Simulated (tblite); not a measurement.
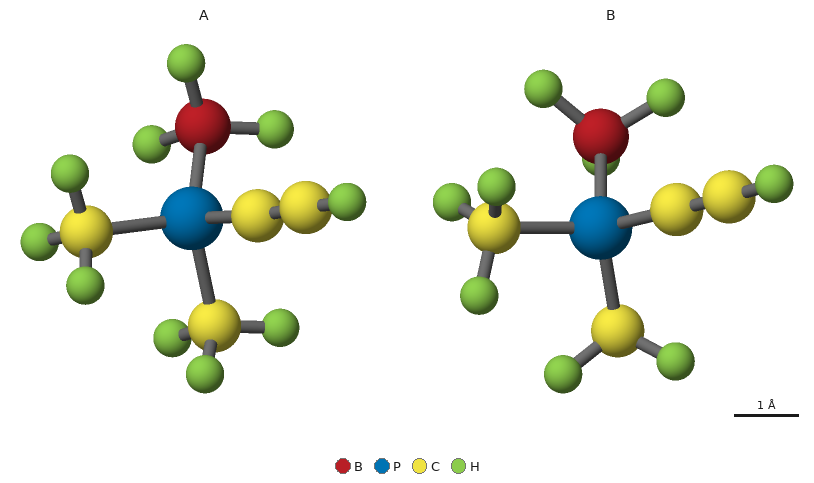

Two geometries of C4H10BP, drawn at one scale. One is the start of a relaxation, the other its converged end. A ball-and-stick model, seen from a free direction.

The calculation used GFN2-xTB geometry optimisation, gas phase (tblite). 

Q: Which geometry has the lower energy?

A: Structure A is the relaxed one. After 112 geometry steps the energy has fallen by 15.7 kcal/mol. The largest moves after the best rigid fit, 0.91 Å, are those of H atoms. Largest moves by element: H 0.91 Å, C 0.34 Å, B 0.23 Å, P 0.16 Å. Among the contacts that change: C–P 1.772 → 1.837 Å, C–H 1.133 → 1.089 Å, B–P 1.881 → 1.921 Å, C–H 1.074 → 1.052 Å. Bond angles that change, for instance: P–B–H 114.3° → 103.1°, B–P–C 105.4° → 116.3°, H–B–H 105.8° → 113.7°. Among other motions, groups turn about C–P by about 50°, B–P by about 45°, C–P by about 30°. Cost: 0.64 s on 1 thread of Arm Neoverse V1 (shared host).
